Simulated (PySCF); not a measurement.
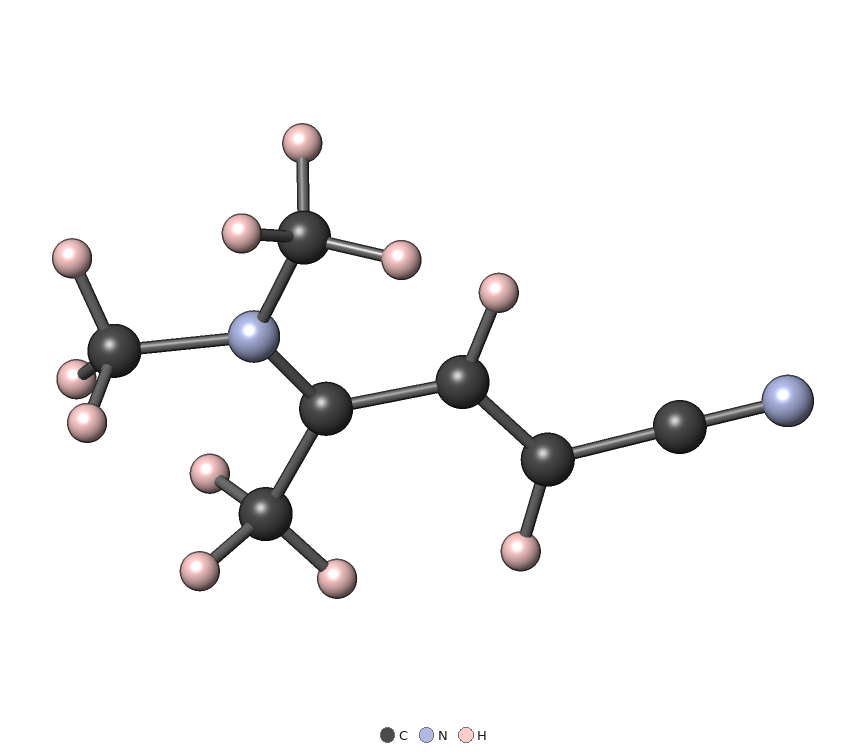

Source: calculation with PySCF.

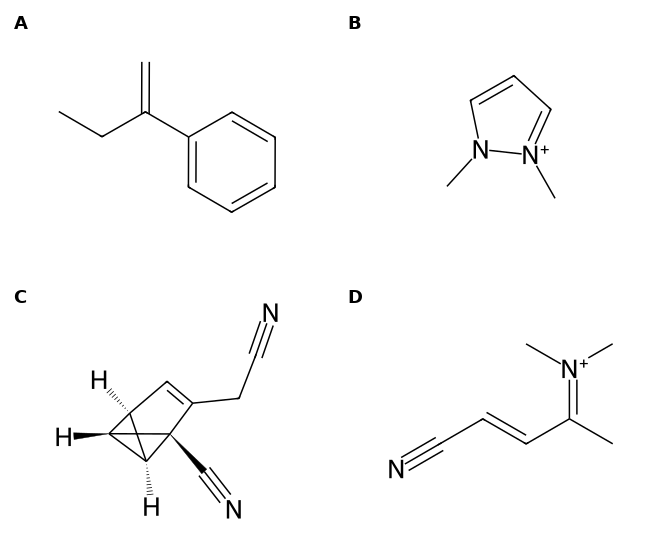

Question: Which structural formula matches the 3D model?

Answer: D, `CC(/C=C/C#N)=[N+](C)C`.

Time and hardware: 4 timed runs behind this (inputs of 16 to 22 atoms) took 2.3 to 8.9 min of wall time each, on one thread (processor not recorded).
